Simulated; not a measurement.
# BNH7OF: molecular dynamics (part 1 of 2)

- system: BNH7OF
- method: UKS PBE-D4/6-31G

It belongs to a series of runs on one base structure; here: dynamics from the start. Figures and captions count atoms from 1; the log counts them from 0 in places.

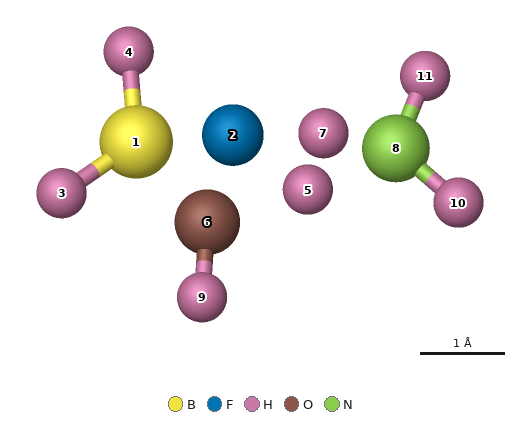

Figure 1. The input geometry (ball-and-stick view, seen at a tilt; atoms are numbered from 1 in the order of the input).

Results in brief

| quantity | value |
| --- | --- |
| outcome | finished |
| mean temperature over the second half | 685 K |
| trajectory | 150 steps, 75 fs |
| ensemble | nve |
| temperature in the input | 600.0 K |
| time step | 0.5 fs |
| potential energy (last step) | −7035.4600 eV |
| mean-field energy (last step) | −7035.3351 eV |
| largest force (length of the vector) (last step) | 2.767 eV/Å |
| hardware | 1 thread of Arm Neoverse V1, 24 GiB of memory available, shared host |
| wall time | 7.2 min |
| peak memory | 0.12 GiB |

Notes

So short a trajectory is not equilibrated.

The input
```yaml
crystal:
  periodic: [false, false, false]
  atoms:
    - { symbol: B, position_ang: [0.1855, -1.4237, -0.5441] }
    - { symbol: F, position_ang: [0.6904, -0.909, 0.9713] }
    - { symbol: H, position_ang: [1.0698, -2.029, -1.0025] }
    - { symbol: H, position_ang: [-0.8911, -1.8431, -0.3973] }
    - { symbol: H, position_ang: [-0.33, 0.858, -0.3987] }
    - { symbol: O, position_ang: [0.0403, 0.1067, -1.3663] }
    - { symbol: H, position_ang: [0.1605, 0.1554, 1.1845] }
    - { symbol: "N", position_ang: [-0.4662, 1.287, 0.8606] }
    - { symbol: H, position_ang: [0.9397, 0.3516, -1.5843] }
    - { symbol: H, position_ang: [0.0199, 2.1367, 1.0933] }
    - { symbol: H, position_ang: [-1.4188, 1.3095, 1.1834] }
magnetization:
  spin_polarized: true
basis:
  gaussian: { orbitals: "6-31G" }
hamiltonian:
  xc: pbe
  dispersion: d4
md:
  timestep: 0.5
  n_steps: 150
  ensemble: nve
  temperature: 600.0
  initial_velocities: maxwell_boltzmann
  seed: 68141
```

Launched with:
```bash
dft run input.yaml --threads 1 --pin off --max-ram 2048MiB --backend cpu --events-out ev --progress --plain --runs-dir out
```

Output
```
Engine: dft, aarch64-unknown-linux-gnu
Functional definition: PBE
  parameter kappa = 0.804
  parameter beta = 0.06672455060314922
  exchange = pbe_x(kappa = kappa, mu = beta*pi^2/3)
  correlation = pbe_c(beta = beta)
700 factors; integrals over basis functions are off by at most 2.0e-4 eV
mean field evaluation 1: about -7026.8637 eV, gradient 4.7e1 eV
mean field evaluation 2: about -7008.3227 eV, gradient 8.0e1 eV
mean field evaluation 4: about -7035.2147 eV, gradient 5.6e0 eV
mean field evaluation 8: about -7035.3116 eV, gradient 2.3e-1 eV
mean field -7035.31183901 eV, -258.5429413779 hartree, gradient 3.0e-5 eV, S^2 0.000000; 0 other end points of the search recorded, 0 dependent functions left out
the calculation of the forces begins
reference -7035.31186438 eV, -258.5429423103 hartree; 18, 18 occupied and 32, 32 virtual orbitals, 700 factors
md step     0: t =     0.00 fs  T =   600.0 K  F+E_penalty+E_count = -7035.44542777 eV  E_kin = 0.698004 eV  conserved = -7034.74742378 eV  (24 SCF iters)
these checks for a lower state are left out or cut short: starts, cluster_reference, orbital_swaps, neighbouring_geometries, increment
700 factors; integrals over basis functions are off by at most 1.9e-4 eV
mean field evaluation 16: about -7035.3515 eV, gradient 7.3e-3 eV
mean field -7035.33978872 eV, -258.5439685109 hartree, gradient 1.6e-5 eV, S^2 0.000000; 0 other end points of the search recorded, 0 dependent functions left out
the calculation of the forces begins
reference -7035.33981418 eV, -258.5439694466 hartree; 18, 18 occupied and 32, 32 virtual orbitals, 700 factors
md step     1: t =     0.50 fs  T =   624.5 K  F+E_penalty+E_count = -7035.47331641 eV  E_kin = 0.726548 eV  conserved = -7034.74676800 eV  (28 SCF iters, 3 dispersion substeps)
[... from here on the SCF iterations and repeated set-up lines of each step are left out, up to the last step ...]
md step     2: t =     1.00 fs  T =   672.8 K  F+E_penalty+E_count = -7035.52923232 eV  E_kin = 0.782728 eV  conserved = -7034.74650474 eV  (28 SCF iters, 3 dispersion substeps)
md step     3: t =     1.50 fs  T =   748.1 K  F+E_penalty+E_count = -7035.61731999 eV  E_kin = 0.870247 eV  conserved = -7034.74707262 eV  (29 SCF iters, 3 dispersion substeps)
md step     4: t =     2.00 fs  T =   843.0 K  F+E_penalty+E_count = -7035.72907626 eV  E_kin = 0.980677 eV  conserved = -7034.74839891 eV  (28 SCF iters, 3 dispersion substeps)
md step     5: t =     2.50 fs  T =   940.9 K  F+E_penalty+E_count = -7035.84450337 eV  E_kin = 1.094544 eV  conserved = -7034.74995905 eV  (29 SCF iters, 3 dispersion substeps)
md step     6: t =     3.00 fs  T =  1021.8 K  F+E_penalty+E_count = -7035.93995729 eV  E_kin = 1.188691 eV  conserved = -7034.75126646 eV  (29 SCF iters, 3 dispersion substeps)
md step     7: t =     3.50 fs  T =  1069.1 K  F+E_penalty+E_count = -7035.99585253 eV  E_kin = 1.243670 eV  conserved = -7034.75218302 eV  (27 SCF iters, 3 dispersion substeps)
md step     8: t =     4.00 fs  T =  1071.8 K  F+E_penalty+E_count = -7035.99959984 eV  E_kin = 1.246830 eV  conserved = -7034.75276953 eV  (28 SCF iters, 3 dispersion substeps)
md step     9: t =     4.50 fs  T =  1025.2 K  F+E_penalty+E_count = -7035.94557296 eV  E_kin = 1.192670 eV  conserved = -7034.75290259 eV  (29 SCF iters, 3 dispersion substeps)
md step    10: t =     5.00 fs  T =   933.0 K  F+E_penalty+E_count = -7035.83736469 eV  E_kin = 1.085341 eV  conserved = -7034.75202322 eV  (29 SCF iters, 3 dispersion substeps)
md step    11: t =     5.50 fs  T =   813.1 K  F+E_penalty+E_count = -7035.69540419 eV  E_kin = 0.945928 eV  conserved = -7034.74947575 eV  (29 SCF iters, 3 dispersion substeps)
md step    12: t =     6.00 fs  T =   703.6 K  F+E_penalty+E_count = -7035.56423789 eV  E_kin = 0.818522 eV  conserved = -7034.74571598 eV  (28 SCF iters, 3 dispersion substeps)
md step    13: t =     6.50 fs  T =   652.9 K  F+E_penalty+E_count = -7035.50272419 eV  E_kin = 0.759513 eV  conserved = -7034.74321085 eV  (28 SCF iters, 3 dispersion substeps)
md step    14: t =     7.00 fs  T =   690.4 K  F+E_penalty+E_count = -7035.54767122 eV  E_kin = 0.803170 eV  conserved = -7034.74450106 eV  (27 SCF iters, 3 dispersion substeps)
md step    15: t =     7.50 fs  T =   799.9 K  F+E_penalty+E_count = -7035.67937827 eV  E_kin = 0.930534 eV  conserved = -7034.74884474 eV  (27 SCF iters, 3 dispersion substeps)
md step    16: t =     8.00 fs  T =   928.1 K  F+E_penalty+E_count = -7035.83257851 eV  E_kin = 1.079687 eV  conserved = -7034.75289115 eV  (28 SCF iters, 3 dispersion substeps)
md step    17: t =     8.50 fs  T =  1022.3 K  F+E_penalty+E_count = -7035.94372891 eV  E_kin = 1.189339 eV  conserved = -7034.75438992 eV  (25 SCF iters, 3 dispersion substeps)
md step    18: t =     9.00 fs  T =  1058.8 K  F+E_penalty+E_count = -7035.98525995 eV  E_kin = 1.231792 eV  conserved = -7034.75346821 eV  (26 SCF iters, 3 dispersion substeps)
md step    19: t =     9.50 fs  T =  1044.4 K  F+E_penalty+E_count = -7035.96640958 eV  E_kin = 1.215045 eV  conserved = -7034.75136472 eV  (26 SCF iters, 3 dispersion substeps)
md step    20: t =    10.00 fs  T =  1002.8 K  F+E_penalty+E_count = -7035.91592284 eV  E_kin = 1.166644 eV  conserved = -7034.74927879 eV  (26 SCF iters, 3 dispersion substeps)
md step    21: t =    10.50 fs  T =   959.0 K  F+E_penalty+E_count = -7035.86366214 eV  E_kin = 1.115654 eV  conserved = -7034.74800828 eV  (27 SCF iters, 3 dispersion substeps)
md step    22: t =    11.00 fs  T =   928.5 K  F+E_penalty+E_count = -7035.82798865 eV  E_kin = 1.080192 eV  conserved = -7034.74779632 eV  (26 SCF iters, 3 dispersion substeps)
md step    23: t =    11.50 fs  T =   914.2 K  F+E_penalty+E_count = -7035.81180081 eV  E_kin = 1.063542 eV  conserved = -7034.74825863 eV  (26 SCF iters, 3 dispersion substeps)
md step    24: t =    12.00 fs  T =   910.5 K  F+E_penalty+E_count = -7035.80797747 eV  E_kin = 1.059257 eV  conserved = -7034.74872094 eV  (26 SCF iters, 3 dispersion substeps)
md step    25: t =    12.50 fs  T =   911.6 K  F+E_penalty+E_count = -7035.80921519 eV  E_kin = 1.060445 eV  conserved = -7034.74877059 eV  (26 SCF iters, 3 dispersion substeps)
md step    26: t =    13.00 fs  T =   916.2 K  F+E_penalty+E_count = -7035.81433061 eV  E_kin = 1.065849 eV  conserved = -7034.74848129 eV  (27 SCF iters, 3 dispersion substeps)
md step    27: t =    13.50 fs  T =   927.7 K  F+E_penalty+E_count = -7035.82752044 eV  E_kin = 1.079287 eV  conserved = -7034.74823369 eV  (27 SCF iters, 3 dispersion substeps)
md step    28: t =    14.00 fs  T =   949.3 K  F+E_penalty+E_count = -7035.85284864 eV  E_kin = 1.104396 eV  conserved = -7034.74845296 eV  (28 SCF iters, 3 dispersion substeps)
md step    29: t =    14.50 fs  T =   978.6 K  F+E_penalty+E_count = -7035.88789996 eV  E_kin = 1.138473 eV  conserved = -7034.74942697 eV  (27 SCF iters, 3 dispersion substeps)
md step    30: t =    15.00 fs  T =  1004.4 K  F+E_penalty+E_count = -7035.91962639 eV  E_kin = 1.168481 eV  conserved = -7034.75114535 eV  (27 SCF iters, 3 dispersion substeps)
md step    31: t =    15.50 fs  T =  1007.5 K  F+E_penalty+E_count = -7035.92509842 eV  E_kin = 1.172049 eV  conserved = -7034.75304941 eV  (28 SCF iters, 3 dispersion substeps)
md step    32: t =    16.00 fs  T =   968.7 K  F+E_penalty+E_count = -7035.88071792 eV  E_kin = 1.126872 eV  conserved = -7034.75384542 eV  (28 SCF iters, 3 dispersion substeps)
md step    33: t =    16.50 fs  T =   884.9 K  F+E_penalty+E_count = -7035.78152950 eV  E_kin = 1.029449 eV  conserved = -7034.75208009 eV  (26 SCF iters, 3 dispersion substeps)
md step    34: t =    17.00 fs  T =   783.9 K  F+E_penalty+E_count = -7035.66016437 eV  E_kin = 0.911986 eV  conserved = -7034.74817843 eV  (27 SCF iters, 3 dispersion substeps)
md step    35: t =    17.50 fs  T =   714.7 K  F+E_penalty+E_count = -7035.57700020 eV  E_kin = 0.831387 eV  conserved = -7034.74561315 eV  (27 SCF iters, 3 dispersion substeps)
md step    36: t =    18.00 fs  T =   707.7 K  F+E_penalty+E_count = -7035.57036667 eV  E_kin = 0.823266 eV  conserved = -7034.74710027 eV  (25 SCF iters, 3 dispersion substeps)
md step    37: t =    18.50 fs  T =   747.5 K  F+E_penalty+E_count = -7035.62005217 eV  E_kin = 0.869620 eV  conserved = -7034.75043235 eV  (26 SCF iters, 3 dispersion substeps)
md step    38: t =    19.00 fs  T =   794.8 K  F+E_penalty+E_count = -7035.67661769 eV  E_kin = 0.924661 eV  conserved = -7034.75195628 eV  (27 SCF iters, 3 dispersion substeps)
md step    39: t =    19.50 fs  T =   825.9 K  F+E_penalty+E_count = -7035.71216715 eV  E_kin = 0.960817 eV  conserved = -7034.75134993 eV  (26 SCF iters, 3 dispersion substeps)
md step    40: t =    20.00 fs  T =   840.6 K  F+E_penalty+E_count = -7035.72841413 eV  E_kin = 0.977919 eV  conserved = -7034.75049552 eV  (27 SCF iters, 3 dispersion substeps)
md step    41: t =    20.50 fs  T =   844.3 K  F+E_penalty+E_count = -7035.73261538 eV  E_kin = 0.982172 eV  conserved = -7034.75044314 eV  (26 SCF iters, 3 dispersion substeps)
md step    42: t =    21.00 fs  T =   835.2 K  F+E_penalty+E_count = -7035.72237385 eV  E_kin = 0.971613 eV  conserved = -7034.75076101 eV  (27 SCF iters, 3 dispersion substeps)
md step    43: t =    21.50 fs  T =   808.1 K  F+E_penalty+E_count = -7035.69079304 eV  E_kin = 0.940139 eV  conserved = -7034.75065394 eV  (27 SCF iters, 3 dispersion substeps)
md step    44: t =    22.00 fs  T =   763.2 K  F+E_penalty+E_count = -7035.63766244 eV  E_kin = 0.887814 eV  conserved = -7034.74984867 eV  (27 SCF iters, 3 dispersion substeps)
md step    45: t =    22.50 fs  T =   709.3 K  F+E_penalty+E_count = -7035.57373580 eV  E_kin = 0.825127 eV  conserved = -7034.74860845 eV  (27 SCF iters, 3 dispersion substeps)
md step    46: t =    23.00 fs  T =   661.6 K  F+E_penalty+E_count = -7035.51703062 eV  E_kin = 0.769652 eV  conserved = -7034.74737910 eV  (27 SCF iters, 3 dispersion substeps)
md step    47: t =    23.50 fs  T =   635.6 K  F+E_penalty+E_count = -7035.48599284 eV  E_kin = 0.739454 eV  conserved = -7034.74653889 eV  (27 SCF iters, 3 dispersion substeps)
md step    48: t =    24.00 fs  T =   642.2 K  F+E_penalty+E_count = -7035.49339680 eV  E_kin = 0.747059 eV  conserved = -7034.74633771 eV  (27 SCF iters, 3 dispersion substeps)
md step    49: t =    24.50 fs  T =   683.6 K  F+E_penalty+E_count = -7035.54219909 eV  E_kin = 0.795275 eV  conserved = -7034.74692394 eV  (27 SCF iters, 3 dispersion substeps)
md step    50: t =    25.00 fs  T =   752.0 K  F+E_penalty+E_count = -7035.62319546 eV  E_kin = 0.874846 eV  conserved = -7034.74834922 eV  (28 SCF iters, 3 dispersion substeps)
md step    51: t =    25.50 fs  T =   828.7 K  F+E_penalty+E_count = -7035.71454162 eV  E_kin = 0.964056 eV  conserved = -7034.75048576 eV  (29 SCF iters, 3 dispersion substeps)
md step    52: t =    26.00 fs  T =   886.7 K  F+E_penalty+E_count = -7035.78442586 eV  E_kin = 1.031586 eV  conserved = -7034.75284000 eV  (27 SCF iters, 3 dispersion substeps)
md step    53: t =    26.50 fs  T =   898.4 K  F+E_penalty+E_count = -7035.79949588 eV  E_kin = 1.045110 eV  conserved = -7034.75438560 eV  (28 SCF iters, 3 dispersion substeps)
md step    54: t =    27.00 fs  T =   848.4 K  F+E_penalty+E_count = -7035.74078350 eV  E_kin = 0.986963 eV  conserved = -7034.75382085 eV  (28 SCF iters, 3 dispersion substeps)
md step    55: t =    27.50 fs  T =   749.1 K  F+E_penalty+E_count = -7035.62218427 eV  E_kin = 0.871516 eV  conserved = -7034.75066847 eV  (25 SCF iters, 3 dispersion substeps)
md step    56: t =    28.00 fs  T =   643.5 K  F+E_penalty+E_count = -7035.49518330 eV  E_kin = 0.748662 eV  conserved = -7034.74652140 eV  (27 SCF iters, 3 dispersion substeps)
md step    57: t =    28.50 fs  T =   584.2 K  F+E_penalty+E_count = -7035.42386600 eV  E_kin = 0.679579 eV  conserved = -7034.74428714 eV  (27 SCF iters, 3 dispersion substeps)
md step    58: t =    29.00 fs  T =   599.4 K  F+E_penalty+E_count = -7035.44271037 eV  E_kin = 0.697343 eV  conserved = -7034.74536785 eV  (28 SCF iters, 3 dispersion substeps)
md step    59: t =    29.50 fs  T =   676.8 K  F+E_penalty+E_count = -7035.53586412 eV  E_kin = 0.787360 eV  conserved = -7034.74850400 eV  (28 SCF iters, 3 dispersion substeps)
md step    60: t =    30.00 fs  T =   776.0 K  F+E_penalty+E_count = -7035.65433423 eV  E_kin = 0.902793 eV  conserved = -7034.75154077 eV  (28 SCF iters, 3 dispersion substeps)
md step    61: t =    30.50 fs  T =   855.2 K  F+E_penalty+E_count = -7035.74802454 eV  E_kin = 0.994838 eV  conserved = -7034.75318660 eV  (27 SCF iters, 3 dispersion substeps)
md step    62: t =    31.00 fs  T =   888.5 K  F+E_penalty+E_count = -7035.78688751 eV  E_kin = 1.033651 eV  conserved = -7034.75323637 eV  (28 SCF iters, 3 dispersion substeps)
md step    63: t =    31.50 fs  T =   871.4 K  F+E_penalty+E_count = -7035.76583435 eV  E_kin = 1.013752 eV  conserved = -7034.75208205 eV  (27 SCF iters, 3 dispersion substeps)
md step    64: t =    32.00 fs  T =   816.0 K  F+E_penalty+E_count = -7035.69963403 eV  E_kin = 0.949334 eV  conserved = -7034.75030018 eV  (29 SCF iters, 3 dispersion substeps)
md step    65: t =    32.50 fs  T =   744.2 K  F+E_penalty+E_count = -7035.61416070 eV  E_kin = 0.865727 eV  conserved = -7034.74843362 eV  (29 SCF iters, 3 dispersion substeps)
md step    66: t =    33.00 fs  T =   679.8 K  F+E_penalty+E_count = -7035.53769597 eV  E_kin = 0.790801 eV  conserved = -7034.74689486 eV  (29 SCF iters, 3 dispersion substeps)
md step    67: t =    33.50 fs  T =   643.1 K  F+E_penalty+E_count = -7035.49404508 eV  E_kin = 0.748094 eV  conserved = -7034.74595127 eV  (29 SCF iters, 3 dispersion substeps)
md step    68: t =    34.00 fs  T =   646.5 K  F+E_penalty+E_count = -7035.49789970 eV  E_kin = 0.752139 eV  conserved = -7034.74576085 eV  (28 SCF iters, 3 dispersion substeps)
md step    69: t =    34.50 fs  T =   692.5 K  F+E_penalty+E_count = -7035.55206522 eV  E_kin = 0.805657 eV  conserved = -7034.74640828 eV  (27 SCF iters, 3 dispersion substeps)
md step    70: t =    35.00 fs  T =   772.1 K  F+E_penalty+E_count = -7035.64609131 eV  E_kin = 0.898188 eV  conserved = -7034.74790354 eV  (26 SCF iters, 3 dispersion substeps)
md step    71: t =    35.50 fs  T =   865.1 K  F+E_penalty+E_count = -7035.75644947 eV  E_kin = 1.006350 eV  conserved = -7034.75009929 eV  (27 SCF iters, 3 dispersion substeps)
md step    72: t =    36.00 fs  T =   942.9 K  F+E_penalty+E_count = -7035.84950207 eV  E_kin = 1.096964 eV  conserved = -7034.75253765 eV  (26 SCF iters, 3 dispersion substeps)
md step    73: t =    36.50 fs  T =   975.7 K  F+E_penalty+E_count = -7035.88941144 eV  E_kin = 1.135090 eV  conserved = -7034.75432167 eV  (26 SCF iters, 3 dispersion substeps)
md step    74: t =    37.00 fs  T =   943.9 K  F+E_penalty+E_count = -7035.85236360 eV  E_kin = 1.098077 eV  conserved = -7034.75428622 eV  (26 SCF iters, 3 dispersion substeps)
md step    75: t =    37.50 fs  T =   852.6 K  F+E_penalty+E_count = -7035.74363653 eV  E_kin = 0.991845 eV  conserved = -7034.75179183 eV  (28 SCF iters, 3 dispersion substeps)
md step    76: t =    38.00 fs  T =   737.0 K  F+E_penalty+E_count = -7035.60527466 eV  E_kin = 0.857412 eV  conserved = -7034.74786281 eV  (27 SCF iters, 3 dispersion substeps)
md step    77: t =    38.50 fs  T =   647.9 K  F+E_penalty+E_count = -7035.49890930 eV  E_kin = 0.753726 eV  conserved = -7034.74518304 eV  (27 SCF iters, 3 dispersion substeps)
md step    78: t =    39.00 fs  T =   619.1 K  F+E_penalty+E_count = -7035.46608524 eV  E_kin = 0.720254 eV  conserved = -7034.74583133 eV  (28 SCF iters, 3 dispersion substeps)
md step    79: t =    39.50 fs  T =   644.3 K  F+E_penalty+E_count = -7035.49857800 eV  E_kin = 0.749506 eV  conserved = -7034.74907172 eV  (27 SCF iters, 3 dispersion substeps)
md step    80: t =    40.00 fs  T =   684.4 K  F+E_penalty+E_count = -7035.54854615 eV  E_kin = 0.796191 eV  conserved = -7034.75235483 eV  (26 SCF iters, 3 dispersion substeps)
md step    81: t =    40.50 fs  T =   697.7 K  F+E_penalty+E_count = -7035.56541231 eV  E_kin = 0.811607 eV  conserved = -7034.75380528 eV  (26 SCF iters, 3 dispersion substeps)
md step    82: t =    41.00 fs  T =   663.6 K  F+E_penalty+E_count = -7035.52498745 eV  E_kin = 0.771961 eV  conserved = -7034.75302685 eV  (27 SCF iters, 3 dispersion substeps)
md step    83: t =    41.50 fs  T =   590.0 K  F+E_penalty+E_count = -7035.43699693 eV  E_kin = 0.686357 eV  conserved = -7034.75064017 eV  (27 SCF iters, 3 dispersion substeps)
md step    84: t =    42.00 fs  T =   505.7 K  F+E_penalty+E_count = -7035.33611015 eV  E_kin = 0.588255 eV  conserved = -7034.74785533 eV  (27 SCF iters, 3 dispersion substeps)
md step    85: t =    42.50 fs  T =   444.9 K  F+E_penalty+E_count = -7035.26355175 eV  E_kin = 0.517578 eV  conserved = -7034.74597388 eV  (29 SCF iters, 3 dispersion substeps)
md step    86: t =    43.00 fs  T =   431.4 K  F+E_penalty+E_count = -7035.24754349 eV  E_kin = 0.501877 eV  conserved = -7034.74566674 eV  (29 SCF iters, 3 dispersion substeps)
md step    87: t =    43.50 fs  T =   469.6 K  F+E_penalty+E_count = -7035.29294970 eV  E_kin = 0.546279 eV  conserved = -7034.74667105 eV  (28 SCF iters, 3 dispersion substeps)
md step    88: t =    44.00 fs  T =   546.8 K  F+E_penalty+E_count = -7035.38438416 eV  E_kin = 0.636125 eV  conserved = -7034.74825936 eV  (29 SCF iters, 3 dispersion substeps)
md step    89: t =    44.50 fs  T =   641.9 K  F+E_penalty+E_count = -7035.49658380 eV  E_kin = 0.746730 eV  conserved = -7034.74985350 eV  (29 SCF iters, 3 dispersion substeps)
md step    90: t =    45.00 fs  T =   732.6 K  F+E_penalty+E_count = -7035.60347108 eV  E_kin = 0.852285 eV  conserved = -7034.75118620 eV  (29 SCF iters, 3 dispersion substeps)
md step    91: t =    45.50 fs  T =   800.2 K  F+E_penalty+E_count = -7035.68305924 eV  E_kin = 0.930904 eV  conserved = -7034.75215503 eV  (27 SCF iters, 3 dispersion substeps)
md step    92: t =    46.00 fs  T =   831.3 K  F+E_penalty+E_count = -7035.71977928 eV  E_kin = 0.967082 eV  conserved = -7034.75269716 eV  (28 SCF iters, 3 dispersion substeps)
md step    93: t =    46.50 fs  T =   819.4 K  F+E_penalty+E_count = -7035.70597832 eV  E_kin = 0.953289 eV  conserved = -7034.75268911 eV  (25 SCF iters, 3 dispersion substeps)
md step    94: t =    47.00 fs  T =   767.0 K  F+E_penalty+E_count = -7035.64412091 eV  E_kin = 0.892304 eV  conserved = -7034.75181699 eV  (28 SCF iters, 3 dispersion substeps)
md step    95: t =    47.50 fs  T =   688.7 K  F+E_penalty+E_count = -7035.55099201 eV  E_kin = 0.801157 eV  conserved = -7034.74983520 eV  (29 SCF iters, 3 dispersion substeps)
md step    96: t =    48.00 fs  T =   612.2 K  F+E_penalty+E_count = -7035.45959610 eV  E_kin = 0.712239 eV  conserved = -7034.74735699 eV  (28 SCF iters, 3 dispersion substeps)
md step    97: t =    48.50 fs  T =   569.7 K  F+E_penalty+E_count = -7035.40858397 eV  E_kin = 0.662701 eV  conserved = -7034.74588254 eV  (28 SCF iters, 3 dispersion substeps)
md step    98: t =    49.00 fs  T =   579.3 K  F+E_penalty+E_count = -7035.42031328 eV  E_kin = 0.673962 eV  conserved = -7034.74635142 eV  (27 SCF iters, 3 dispersion substeps)
md step    99: t =    49.50 fs  T =   635.3 K  F+E_penalty+E_count = -7035.48732713 eV  E_kin = 0.739098 eV  conserved = -7034.74822872 eV  (27 SCF iters, 3 dispersion substeps)
md step   100: t =    50.00 fs  T =   713.0 K  F+E_penalty+E_count = -7035.57978089 eV  E_kin = 0.829487 eV  conserved = -7034.75029411 eV  (28 SCF iters, 3 dispersion substeps)
md step   101: t =    50.50 fs  T =   784.1 K  F+E_penalty+E_count = -7035.66374901 eV  E_kin = 0.912145 eV  conserved = -7034.75160420 eV  (28 SCF iters, 3 dispersion substeps)
md step   102: t =    51.00 fs  T =   829.1 K  F+E_penalty+E_count = -7035.71627992 eV  E_kin = 0.964483 eV  conserved = -7034.75179673 eV  (29 SCF iters, 3 dispersion substeps)
```
